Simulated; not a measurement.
# ZrTa in the B2 ordering: electron–phonon coupling and resistivity

Wanted: the electron–phonon coupling λ, α²F(ω) and the phonon-limited resistivity of ZrTa in the B2 ordering, on meshes from cheap to dear.

Program: an electronic-structure code. Level of theory: DFT PBEsol, scalar-relativistic, plane waves, PAW. Results are calculated unless marked as measured.

The structure was built from a prototype and need not be the compound's stable phase.

**1. The structure**

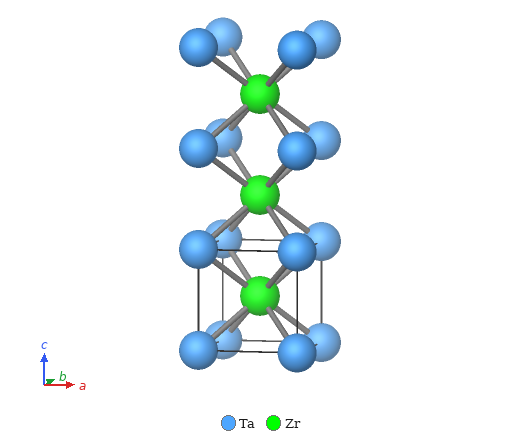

The starting structure, seen slightly off an axis (tantalum blue, zirconium green). 1×1×3 cells are drawn. Some periodic images of atoms are drawn too.

**2. Relaxation**

Lattice constant and positions set the bands and the force constants, so the cell is relaxed first.

Input file input.yaml:

```yaml
crystal:
  lattice:
    - [3.45876, 0.0, 0.0]
    - [0.0, 3.45876, 0.0]
    - [0.0, 0.0, 3.45876]
  atoms:
    - { symbol: Ta, position: [0.0, 0.0, 0.0] }
    - { symbol: Zr, position: [0.5, 0.5, 0.5] }
kpoints:
  mp_grid: { grid: [8, 8, 8] }
hamiltonian:
  xc: pbesol
scf:
  occupations: { method: gaussian, width: 0.1 }
output:
  forces: true
  stress: true
  eigenvalues: true
  write_density: true
  write_potential: true
  elf: true
  volumetric_format: npy
relax:
  adjacent_minimum: "off"
  f_tol: 0.005
  max_steps: 80
  cell: { stress_tol: 0.05 }
```

Command:

```bash
dft run input.yaml --threads 4 --pin off --max-ram 8192MiB --backend cpu --events-out ev --progress --plain --runs-dir out
```

Numbers of over 12 decimals in the logs are rounded to 6 here.

What it wrote:

```text
Engine: dft, aarch64-unknown-linux-gnu
Pseudopotentials: kind: paw
Pseudopotential: Ta, paw, valence charge 13, recommended cutoff 420 eV (normal), Ta.paw
Pseudopotential: Zr, paw, valence charge 12, recommended cutoff 420 eV (normal), Zr.paw
Functional definition: PBEsol
  exchange = pbesol_x
  correlation = pbesol_c
Crystal: 2 atoms, lattice volume = 41.377 Å³
Basis set: ecut = 420 eV, 799 PW (Γ), exchange–correlation on 48×48×48 points (8 copies of the dense FFT grid, shifted against one another)
Bands: 17, of which v1, the nominal top of the filled ones, is band 13 counted from 1 (12 counted from 0)
Symmetry: 48 space group operations
Space group: Pm-3m (ITA 221), of the structure as read, at distance tolerance 3.5e-5 Å
k-points: 35 of 512
Non-local potential: Ta, projectors of the file, l = 0: 3, l = 1: 2, l = 2: 2, l = 3: 1
Non-local potential: Zr, projectors of the file, l = 0: 3, l = 1: 2, l = 2: 2, l = 3: 2
PAW form: soft (Blöchl's): semilocal exchange-correlation on the pseudo side does not see the compensation charge
PAW frozen core: Ta, regenerated for the run's functional, and the local potential with it (the file was generated under x = pbe(κ = 0.804, μ = 0.219515), c = pbe(β = 0.066725))
PAW frozen core: Zr, regenerated for the run's functional, and the local potential with it (the file was generated under x = pbe(κ = 0.804, μ = 0.219515), c = pbe(β = 0.066725))
PAW one-centre angular grid: Ta, 590 points (default); XC on 64 Gauss nodes
PAW one-centre angular grid: Zr, 590 points (default); XC on 64 Gauss nodes
Initial density: superposition of atomic densities (neutral atoms: chi_scale 0, normalization atom), corrected by the library's trained network
Initial wavefunctions: pseudopotential atomic-orbital guess
Functional: x = pbesol(κ = 0.804, μ = 0.123457), c = pbesol(β = 0.046)
SCF iter   1: F=—  HF=-13934.710597 eV  |F-HF|=—  |Δ(HF+E_count)|=         —  Δρ=3.72e-3  dr2=9.34e-3  ethr=1.77e-3  ⟨swp⟩=4.9  Hψ=2552  notcnv=0
preconditioner: auto → none  [metal: Δε(μ)=0.061 eV  Ē_g=4.191 eV  σ=0.100 eV  W_gap=0.33  n_scr=6 (ndim 8)  ℏωp=17.3 eV  f_vac=0.000  D(μ)=3.54/eV (n_scr^D=32)  sad-step TF]
SCF iter   2: F=—  HF=-13934.710267 eV  |F-HF|=—  |Δ(HF+E_count)|=   3.30e-4  Δρ=2.44e-3  dr2=4.70e-3  ethr=3.74e-5  ⟨swp⟩=1.7  Hψ=961  notcnv=0
SCF iter   3: F=—  HF=-13934.709571 eV  |F-HF|=—  |Δ(HF+E_count)|=   6.95e-4  Δρ=5.22e-4  dr2=7.66e-5  ethr=1.88e-5  ⟨swp⟩=1.9  Hψ=698  notcnv=0
SCF iter   4: F=—  HF=-13934.709565 eV  |F-HF|=—  |Δ(HF+E_count)|=   5.88e-6  Δρ=1.62e-4  dr2=4.21e-6  ethr=3.06e-7  ⟨swp⟩=2.0  Hψ=957  notcnv=0
SCF iter   5: F=—  HF=-13934.709565 eV  |F-HF|=—  |Δ(HF+E_count)|=   2.01e-7  Δρ=2.72e-5  dr2=2.46e-7  ethr=1.68e-8  ⟨swp⟩=2.2  Hψ=960  notcnv=0
SCF iter   6: F=-13934.709565 eV  HF=-13934.709565 eV  |F-HF|=7.54e-9  |Δ(HF+E_count)|=   7.32e-8  Δρ=7.92e-6  dr2=1.06e-8  ethr=4.00e-10  ⟨swp⟩=8.7  Hψ=3585  notcnv=0
SCF 1 converged in 6 iterations: F = -13934.709565 eV  dr2 = 1.06e-8
  greatest PAW one-centre occupation: 1.000 electrons in one spin orbital (limit 2), on the Ta atom at site 0 (counted from 0), in its partial waves of l = 0
relax step   1: F+E_penalty+E_count = -13934.70956542 eV  Δ(F+E_penalty+E_count) = +0.000e0 eV  max|allowed force component| = 1.272e-29 eV/Å  Δτ_max = 0.0000 Å  P = -7.090 GPa  Ω = 41.377 Å³  (6 SCF iters, dr2 threshold 1.00e-7 eV, accepted)
Crystal: 2 atoms, lattice volume = 35.616 Å³
Basis set: ecut = 420 eV, 739 PW (Γ), exchange–correlation on 48×48×48 points (8 copies of the dense FFT grid, shifted against one another)
Initial density: handed on by an earlier stage of this run
Initial wavefunctions: those handed on with the density
iter 1 solved again at ethr=1.10e-5 eV; its pass at ethr=3.10e-3 eV (dr2=2.74e-3 eV) is discarded
SCF iter   1: F=—  HF=-13934.593473 eV  |F-HF|=—  |Δ(HF+E_count)|=         —  Δρ=3.04e-3  dr2=2.96e-3  ethr=1.10e-5  ⟨swp⟩=2.0  Hψ=4201  notcnv=0
preconditioner: auto → none  [metal: Δε(μ)=0.004 eV  Ē_g=4.803 eV  σ=0.100 eV  W_gap=0.02  n_scr=6 (ndim 8)  ℏωp=18.7 eV  f_vac=0.000  D(μ)=4.02/eV (n_scr^D=56)]
SCF iter   2: F=—  HF=-13934.594534 eV  |F-HF|=—  |Δ(HF+E_count)|=   1.06e-3  Δρ=1.36e-3  dr2=4.79e-4  ethr=1.10e-5  ⟨swp⟩=1.7  Hψ=664  notcnv=0
SCF iter   3: F=—  HF=-13934.594985 eV  |F-HF|=—  |Δ(HF+E_count)|=   4.51e-4  Δρ=1.08e-4  dr2=3.51e-6  ethr=1.92e-6  ⟨swp⟩=1.7  Hψ=669  notcnv=0
SCF iter   4: F=—  HF=-13934.594981 eV  |F-HF|=—  |Δ(HF+E_count)|=   4.42e-6  Δρ=1.39e-5  dr2=5.58e-8  ethr=1.40e-8  ⟨swp⟩=2.0  Hψ=1006  notcnv=0
iter 5 did not close the SCF: its close was put off for the readings that it lacked (scf_convergence_deferred on its scf_iter line)
SCF iter   5: F=-13934.594981 eV  HF=-13934.594981 eV  |F-HF|=3.71e-10  |Δ(HF+E_count)|=   4.17e-9  Δρ=2.88e-6  dr2=1.31e-9  ethr=2.23e-10  ⟨swp⟩=2.2  Hψ=899  notcnv=0
SCF iter   6: F=-13934.594981 eV  HF=-13934.594981 eV  |F-HF|=1.20e-10  |Δ(HF+E_count)|=  7.06e-10  Δρ=5.00e-7  dr2=1.47e-10  ethr=5.22e-12  ⟨swp⟩=4.5  Hψ=2921  notcnv=0
SCF 2 converged in 6 iterations: F = -13934.594981 eV  dr2 = 1.47e-10
relax step   2: F+E_penalty+E_count = -13934.59498076 eV  Δ(F+E_penalty+E_count) = +1.146e-1 eV  max|allowed force component| = 1.035e-30 eV/Å  Δτ_max = 0.0000 Å  P = +16.053 GPa  Ω = 35.616 Å³  energy of the carried Pulay correction = +1.168e-3 eV  (6 SCF iters, dr2 threshold 2.00e-7 eV, rejected (line search))
Crystal: 2 atoms, lattice volume = 39.424 Å³
Basis set: ecut = 420 eV, 751 PW (Γ), exchange–correlation on 48×48×48 points (8 copies of the dense FFT grid, shifted against one another)
iter 1 solved again at ethr=6.03e-6 eV; its pass at ethr=3.10e-3 eV (dr2=1.51e-3 eV) is discarded
SCF iter   1: F=—  HF=-13934.759066 eV  |F-HF|=—  |Δ(HF+E_count)|=         —  Δρ=2.19e-3  dr2=1.64e-3  ethr=6.03e-6  ⟨swp⟩=2.1  Hψ=4224  notcnv=0
preconditioner: auto → none  [insulator: Δε(μ)=0.120 eV  Ē_g=4.372 eV  σ=0.100 eV  W_gap=0.57  n_scr=6 (ndim 8)  ℏωp=17.7 eV  f_vac=0.000  D(μ)=3.49/eV (n_scr^D=32)  ε∞_Penn≈17.5]
SCF iter   2: F=—  HF=-13934.759593 eV  |F-HF|=—  |Δ(HF+E_count)|=   5.27e-4  Δρ=9.66e-4  dr2=2.63e-4  ethr=6.03e-6  ⟨swp⟩=1.5  Hψ=626  notcnv=0
SCF iter   3: F=—  HF=-13934.759818 eV  |F-HF|=—  |Δ(HF+E_count)|=   2.26e-4  Δρ=8.25e-5  dr2=1.81e-6  ethr=1.05e-6  ⟨swp⟩=1.8  Hψ=658  notcnv=0
SCF iter   4: F=—  HF=-13934.759828 eV  |F-HF|=—  |Δ(HF+E_count)|=   9.51e-6  Δρ=1.07e-5  dr2=3.76e-8  ethr=7.23e-9  ⟨swp⟩=2.0  Hψ=960  notcnv=0
SCF iter   5: F=—  HF=-13934.759828 eV  |F-HF|=—  |Δ(HF+E_count)|=  3.60e-10  Δρ=2.25e-6  dr2=7.24e-10  ethr=1.50e-10  ⟨swp⟩=2.0  Hψ=968  notcnv=0
SCF iter   6: F=—  HF=-13934.759828 eV  |F-HF|=—  |Δ(HF+E_count)|=  4.02e-10  Δρ=3.53e-7  dr2=7.90e-11  ethr=1.00e-12  ⟨swp⟩=5.9  Hψ=2601  notcnv=0
SCF iter   7: F=-13934.759828 eV  HF=-13934.759828 eV  |F-HF|=1.82e-12  |Δ(HF+E_count)|=  1.27e-11  Δρ=5.51e-8  dr2=1.21e-12  ethr=1.00e-12  ⟨swp⟩=5.0  Hψ=2284  notcnv=0
SCF 3 converged in 7 iterations: F = -13934.759828 eV  dr2 = 1.21e-12
relax step   3: F+E_penalty+E_count = -13934.75982775 eV  Δ(F+E_penalty+E_count) = -5.026e-2 eV  max|allowed force component| = 1.496e-30 eV/Å  Δτ_max = 0.0000 Å  P = -0.874 GPa  Ω = 39.424 Å³  energy of the carried Pulay correction = +3.773e-4 eV  (7 SCF iters, accepted)
[...]
relax step   4: F+E_penalty+E_count = -13934.76054598 eV  Δ(F+E_penalty+E_count) = -7.182e-4 eV  max|allowed force component| = 8.053e-31 eV/Å  Δτ_max = 0.0000 Å  P = +0.057 GPa  Ω = 39.164 Å³  energy of the carried Pulay correction = +4.289e-4 eV  (6 SCF iters, dr2 threshold 2.00e-7 eV, accepted)
[...]
relax step   5: F+E_penalty+E_count = -13934.76054573 eV  Δ(F+E_penalty+E_count) = +2.501e-7 eV  max|allowed force component| = 2.153e-30 eV/Å  Δτ_max = 0.0000 Å  P = +0.001 GPa  Ω = 39.179 Å³  energy of the carried Pulay correction = +4.258e-4 eV  (6 SCF iters, accepted)
Initial wavefunctions: pseudopotential atomic-orbital guess (no wavefunctions were taken with the density)
iter 1 solved again at ethr=6.52e-8 eV; its pass at ethr=3.10e-3 eV (dr2=1.63e-5 eV) is discarded
SCF iter   1: F=—  HF=-13934.760192 eV  |F-HF|=—  |Δ(HF+E_count)|=         —  Δρ=6.03e-5  dr2=1.55e-7  ethr=6.52e-8  ⟨swp⟩=3.1  Hψ=4229  notcnv=0
SCF iter   2: F=—  HF=-13934.760199 eV  |F-HF|=—  |Δ(HF+E_count)|=   7.05e-6  Δρ=2.96e-5  dr2=3.47e-8  ethr=6.19e-10  ⟨swp⟩=2.2  Hψ=947  notcnv=0
SCF iter   3: F=—  HF=-13934.760199 eV  |F-HF|=—  |Δ(HF+E_count)|=   4.43e-8  Δρ=1.41e-6  dr2=3.39e-10  ethr=1.39e-10  ⟨swp⟩=2.7  Hψ=1049  notcnv=0
iter 4 did not close the SCF: its close was put off for the readings that it lacked (scf_convergence_deferred on its scf_iter line)
SCF iter   4: F=-13934.760199 eV  HF=-13934.760199 eV  |F-HF|=5.46e-12  |Δ(HF+E_count)|=  9.82e-11  Δρ=3.04e-7  dr2=8.49e-12  ethr=1.36e-12  ⟨swp⟩=2.1  Hψ=706  notcnv=0
iter 5 did not close the SCF: its close was put off for the readings that it lacked (scf_convergence_deferred on its scf_iter line)
SCF iter   5: F=-13934.760199 eV  HF=-13934.760199 eV  |F-HF|=7.28e-12  |Δ(HF+E_count)|=  1.46e-11  Δρ=1.98e-8  dr2=1.14e-13  ethr=1.00e-12  ⟨swp⟩=1.0  Hψ=595  notcnv=0
iter 6 did not close the SCF: its close was put off for the readings that it lacked (scf_convergence_deferred on its scf_iter line)
SCF iter   6: F=-13934.760199 eV  HF=-13934.760199 eV  |F-HF|=9.09e-12  |Δ(HF+E_count)|=  1.46e-11  Δρ=4.21e-9  dr2=6.26e-15  ethr=1.00e-12  ⟨swp⟩=1.0  Hψ=595  notcnv=0
iter 7 did not close the SCF: its close was put off for the readings that it lacked (scf_convergence_deferred on its scf_iter line)
SCF iter   7: F=-13934.760199 eV  HF=-13934.760199 eV  |F-HF|=1.82e-12  |Δ(HF+E_count)|=  5.46e-12  Δρ=6.30e-10  dr2=1.50e-16  ethr=1.00e-12  ⟨swp⟩=1.0  Hψ=595  notcnv=0
SCF iter   8: F=-13934.760199 eV  HF=-13934.760199 eV  |F-HF|=1.09e-11  |Δ(HF+E_count)|=  9.09e-12  Δρ=1.31e-10  dr2=4.99e-18  ethr=1.00e-12  ⟨swp⟩=2.0  Hψ=1670  notcnv=0
SCF 6 converged in 8 iterations: F = -13934.760199 eV  dr2 = 4.99e-18
relax step   6: F+E_penalty+E_count = -13934.76019889 eV  Δ(F+E_penalty+E_count) = +3.468e-4 eV  max|allowed force component| = 2.235e-30 eV/Å  Δτ_max = 0.0000 Å  P = -0.009 GPa  Ω = 39.179 Å³  stress off target by 8.86e-3 GPa  SCF on the basis re-selected at this cell (its energy is not comparable with the rows above)  (8 SCF iters)
basis re-selected at this cell: Δ(F+E_penalty+E_count) = +3.468e-4 eV, ΔP = -0.010 GPa vs the last step (what re-selecting the basis moved, of the pressure what is left beyond the Pulay correction that the steps carried, after the strain that the cell walked since its last selection, with what the two solves' SCF thresholds leave and, on support functions, any second-order correction that the steps lacked; it is no m [...]
SCF converged after 8 iterations
Free energy (F): -13934.760199 eV
Harris-Foulkes:  -13934.760199 eV  (|F-HF|=1.09e-11)
Internal energy: -13934.742367 eV  (E = F + TS)
E sigma→0 (E₀):  -13934.751283 eV
Entropy (-TS):   -0.017832 eV (-8.916 meV/atom)
Fermi energy:    16.681070 eV
--- Per-component energies (eV) ---
  E_band       = -187.421864
  E_kinetic    = 701.605743
  E_local      = -1148.721375  (includes V_loc(G=0)·N_el)
  E_nonlocal   = 99.853100
  E_hartree    = 375.685758
  E_xc         = -377.894196
  E_vxc        = -394.812825  (∫ρ·V_xc dr)
  E_paw        = -11172.685992  (= ΣΔE_a)
  E_vpaw       = -196.718195  (= ΣTr[D̂ρ^β])
  E_aug_tail   = 0.000172  (compensation charges beyond the density's cutoff)
  E_ewald      = -2412.964944
  E_core_change = 0.379367  (= ΣΔE_core)
  E_smearing   = -0.017832  (= −TS)
  E_closure    = 0.000000  (closes the sum)
  Σ components = -13934.760199   (vs F -13934.760199, Δ=0.00e0)
--- Forces (eV/Å), atoms counted from 1 ---
  atom   1  Ta     0.00000000    -0.00000000    -0.00000000
  atom   2  Zr    -0.00000000     0.00000000    -0.00000000
  max |Σ_I F_I| component: 3.94e-30 eV/Å
--- Stress (GPa, compression-positive) ---
       -0.008856      -0.000000      -0.000000
       -0.000000      -0.008856      -0.000000
       -0.000000      -0.000000      -0.008856
  P = ⅓ Tr σ = -0.0089 GPa (-0.089 kbar)
--- Band table (eV; the first three rows and the last of 35) ---
  k-point 0: bands = [... 9 lower, 13.3173, 13.3173, 17.5808, 17.5808, 17.5808, 20.6332, 20.6332, 23.2540]
  k-point 1: bands = [... 9 lower, 13.4884, 13.5699, 17.5328, 17.5328, 17.7262, 20.0943, 20.8135, 21.8671]
  k-point 2: bands = [... 9 lower, 13.9954, 14.1481, 17.4767, 17.4767, 18.1511, 18.8414, 20.2442, 20.2442]
  k-point 34: bands = [... 9 lower, 15.7575, 15.7575, 15.8744, 15.8744, 15.8744, 21.0725, 21.0725, 22.1574]
--- Relaxed structure (5 steps of the walk, 4 accepted, 1 SCFs on fresh bases) ---
  F+E_penalty+E_count = -13934.76019889 eV   max|allowed force component| = 2.235e-30 eV/Å   (the final SCF, on the basis selected at the relaxed cell)
  cell:  # Å, volume = 39.1794 Å³
    - [3.396403, 0, 0]
    - [0, 3.396403, 0]
    - [0, 0, 3.396403]
  atoms:
    - { symbol: Ta, position: [0, 0, 0] }
    - { symbol: Zr, position: [0.5, 0.5, 0.5] }
```

The job ended after 3.2 s (4 threads of Arm Neoverse V1, shared host; peak memory 0.35 GiB).

The steps of the relaxation:

```
step  energy less that of the first step (eV)  largest force component (eV/Å)  pressure (GPa)  volume (Å³)
   1                                   0.0000                          0.0000           -7.09        41.38
   2                                   0.1146                          0.0000           16.05        35.62
   3                                  -0.0503                          0.0000           -0.87        39.42
   4                                  -0.0510                          0.0000            0.06        39.16
   5                                  -0.0510                          0.0000            0.00        39.18
  6*                                  -0.0506                          0.0000           -0.01        39.18
```

Relaxation steps marked * repeat the geometry before them on a plane-wave basis chosen anew for their cell, so energy and pressure can jump there. Relaxation step 2 was tried and not accepted.

The run keeps the 48 symmetry operations that it works with, so distortions that break them were not tested.

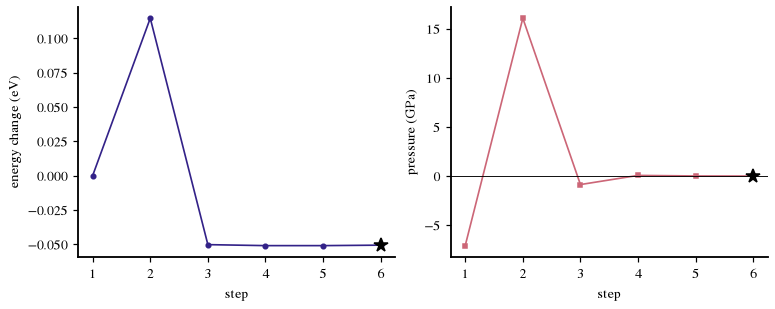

Energy and pressure along the relaxation. Stars mark steps on a basis chosen anew.

```
conventional cell, symmetrised  before  after  change
                         a (Å)   3.459  3.396  -1.8 %
                         b (Å)   3.459  3.396  -1.8 %
                         c (Å)   3.459  3.396  -1.8 %
              volume (Å³/atom)   20.69  19.59  -5.3 %
```

Final coordinates:

```xyz
2
Lattice="3.3964 0.0000 0.0000 0.0000 3.3964 0.0000 0.0000 0.0000 3.3964" Properties=species:S:1:pos:R:3 pbc="T T T"
Ta    0.0000    0.0000    0.0000
Zr    1.6982    1.6982    1.6982
```

This step gave:

```
pressure          : -0.008856 GPa
volume per atom   : 19.59 Å³
metallic on mesh  : yes
gap on the k-mesh : 0 eV
```

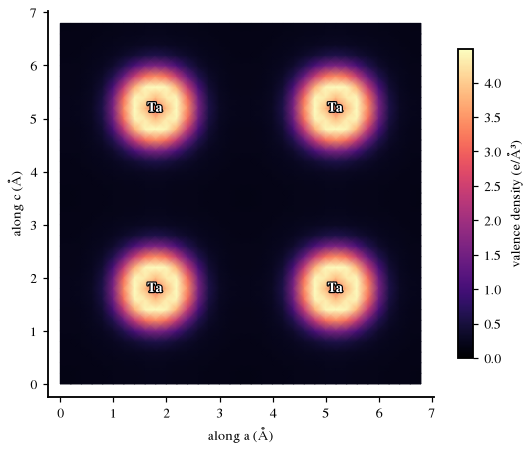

Valence density in the ac plane at fractional y = 0.000, with atoms of Ta within 0.2 Å of it. It is the smooth field of the valence electrons, not physical close to the nuclei. The map starts off the cell's origin, so that atoms lie inside it.

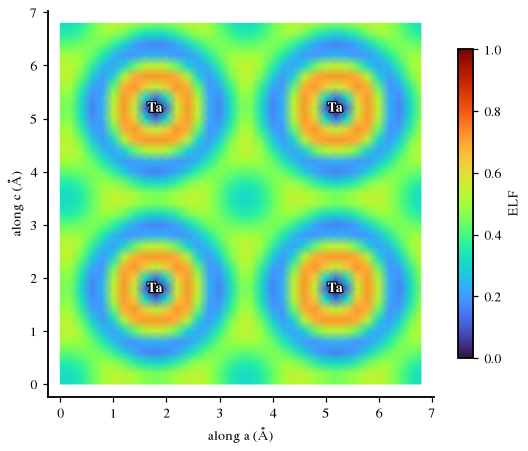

ELF in the ac plane at fractional y = 0.000, with atoms of Ta within 0.2 Å of it. It is the smooth field of the valence electrons, not physical close to the nuclei. The map starts off the cell's origin, so that atoms lie inside it.

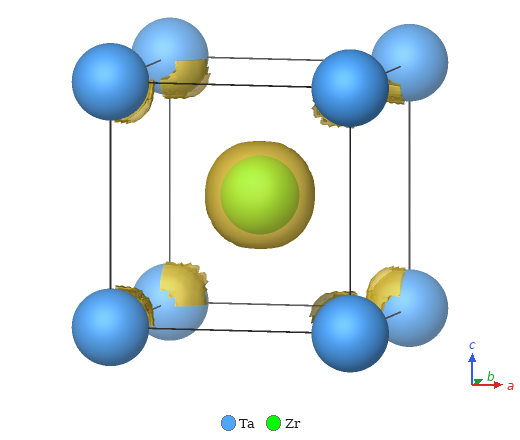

Surface of ELF = 0.72.

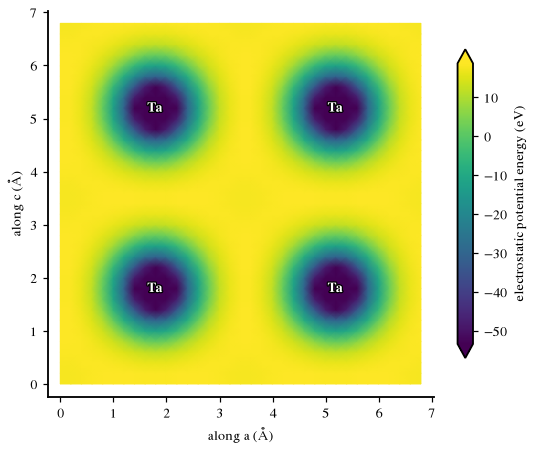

Electrostatic potential energy in the ac plane at fractional y = 0.000, with atoms of Ta within 0.2 Å of it. With pseudopotentials it is smooth inside the atoms' cores, unlike the true potential. The map starts off the cell's origin, so that atoms lie inside it.

The largest force is now zero by symmetry and the largest stress component 0.0089 GPa, small enough for phonons.

(Part 1 of 3 ends here.)

[Logs are printed without paths, hosts, clocks, repeated set-up lines and the standing remarks that a program may print on its own settings, such as how far it seeks lower states.]

[Hosts, paths, dates, database ids (printed as entryN), source tags and the programs' standing remarks are cut or masked in the printed files.]
